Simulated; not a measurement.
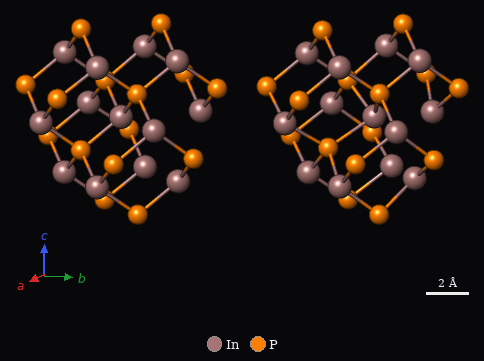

Two geometries of a defect cell of composition In32P31 (cell charge −2), drawn at one scale. One is the start of a relaxation, the other its converged end. A ball-and-stick model of the atoms within 5.0 Å of the atom that moves most (axes of the cell of the calculation (origin shifted)), seen slightly off an axis.

The calculation used DFT, PBEsol, PAW, plane waves. Settings: plane-wave cutoff 420 eV; k-point mesh 1 × 1 × 1; mesh shifted by (0.25, 0.25, 0.25); collinear spin; atoms relaxed in a fixed cell; force threshold 0.03 eV/Å; at most 80 steps.

**Which of the two is the end point?**

The right one is the relaxed one. The energy falls by 1.800 eV per cell of the calculation in 12 geometry steps. Largest force component: 0.92 eV/Å at the start, 0.024 eV/Å at the end. The forces were under the threshold at step 10, but the run went on from there. The largest move is that of an In atom, 0.56 Å roughly along [−1 1 0]. Largest moves by element: In 0.56 Å, P 0.29 Å. The lattice vectors keep their values. Among the contacts that change: In–P 2.560 → 2.741 Å, In–P 2.515 → 2.686 Å, In–P 2.576 → 2.725 Å, In–P 2.548 → 2.647 Å. Among the angles between lasting bonds that change: P–In–P 109.2° → 95.4°, P–In–P 110.0° → 97.2°, In–P–In 108.9° → 118.8°.

Limits of the set-up: the cell is charged, on a uniform background, and energies carry no finite-size correction.

Timing: the PBEsol relaxation behind this (63 atoms in its input) needed 32 s on one NVIDIA GB300 GPU, with 8 threads of Arm Neoverse V2. Launch command: `dft run in.yaml --threads 8 --pin off --max-ram 118750MiB --runs-dir r --events-out ev --progress --plain --backend cuda --devices 0,`. The host was shared with other jobs. The program was a development build.
